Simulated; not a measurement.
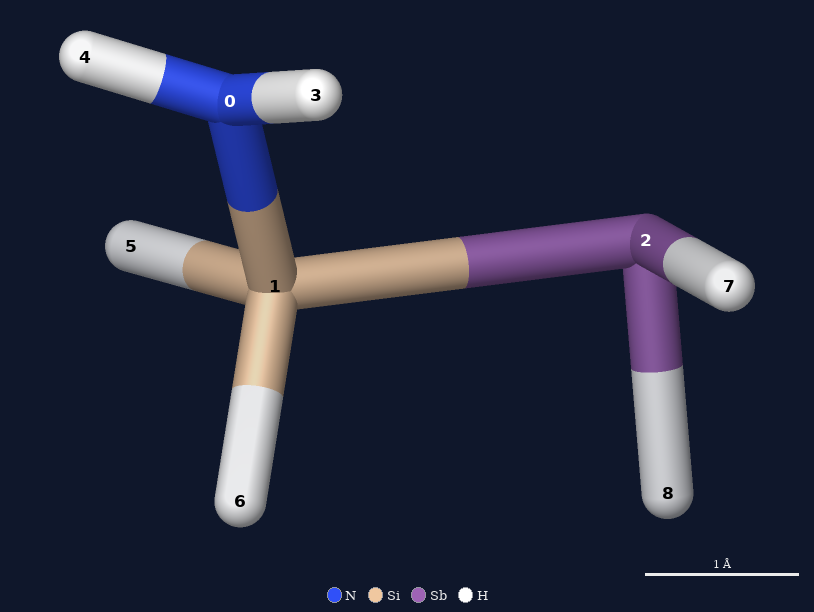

Starting geometry of the run. Atoms are numbered from 0, in the order of the input.

Input:

```yaml
crystal:
  periodic: [false, false, false]
  atoms:
    - {symbol: N, position_ang: [-0.727025, 0.662282, -1.287817]}
    - {symbol: Si, position_ang: [0.217518, 0.661564, 0.152379]}
    - {symbol: Sb, position_ang: [-0.491204, -1.410903, 1.508971]}
    - {symbol: H, position_ang: [-0.679219, -0.120080, -1.920446]}
    - {symbol: H, position_ang: [-0.868911, 1.524165, -1.790167]}
    - {symbol: H, position_ang: [-0.132936, 1.900911, 0.896305]}
    - {symbol: H, position_ang: [1.697944, 0.666299, -0.045213]}
    - {symbol: H, position_ang: [0.026745, -2.410574, 0.218905]}
    - {symbol: H, position_ang: [1.045588, -1.519966, 2.250082]}
basis:
  gaussian: {orbitals: def2-SVP}
magnetization: {spin_polarized: true, initial_magnetization: 0}
hamiltonian: {xc: {name: PBE}}
md: {timestep: 1 fs, n_steps: 50, ensemble: nve, temperature: 500, initial_velocities: maxwell_boltzmann, seed: 754}
```

Command:

```sh
dft run in.yaml --threads 2 --pin off --events-out ev --progress --plain --max-ram 4352MiB
```

Result (its end):

```
mean field -15992.94904402 eV, -587.7300369575 hartree, gradient 1.4e-5 eV, S^2 0.000000; 1 other end points of the search recorded, 0 dependent functions left out
the calculation of the forces begins
reference -15992.94908134 eV, -587.7300383289 hartree; 25, 25 occupied and 63, 63 virtual orbitals, 1032 factors
md step    50: t =    50.00 fs  T =   244.1 K  F+E_penalty+E_count = -15992.94904402 eV  E_kin = 0.220825 eV  conserved = -15992.72821883 eV  (30 SCF iters)
Total energy: -15992.94908134 eV, -587.7300383289 hartree
Atom 0 at    -0.771721     0.368609    -1.146850 Å, force     0.133434     1.063751    -0.470510 eV/Å
Atom 1 at     0.292711     0.755669     0.222812 Å, force    -0.638316    -1.305094    -0.472576 eV/Å
Atom 2 at    -0.497489    -1.394202     1.482456 Å, force     0.072604     0.361804     0.632488 eV/Å
Atom 3 at    -0.608595    -0.482654    -1.691722 Å, force     0.159939    -0.148864     0.207177 eV/Å
Atom 4 at    -0.901197     1.131297    -1.834748 Å, force    -0.059967    -0.118462     0.185804 eV/Å
Atom 5 at    -0.274105     1.904341     0.911074 Å, force    -0.413803     0.814672     0.357553 eV/Å
Atom 6 at     1.723740     1.100292    -0.004595 Å, force     0.460885    -0.118907    -0.091842 eV/Å
Atom 7 at    -0.613821    -2.061623    -0.061675 Å, force    -0.134944    -0.373509    -0.569436 eV/Å
Atom 8 at     1.048394    -2.109429     1.572759 Å, force     0.420167    -0.175392     0.221341 eV/Å
Dipole moment:     0.054087     0.100345    -0.287658 e Å
```

Self-consistency was reached.

The run behind this (9 atoms in its input) needed 1.9 min on 2 threads of Arm Neoverse V1. The host was shared, so the time is rough. The program was a development build.
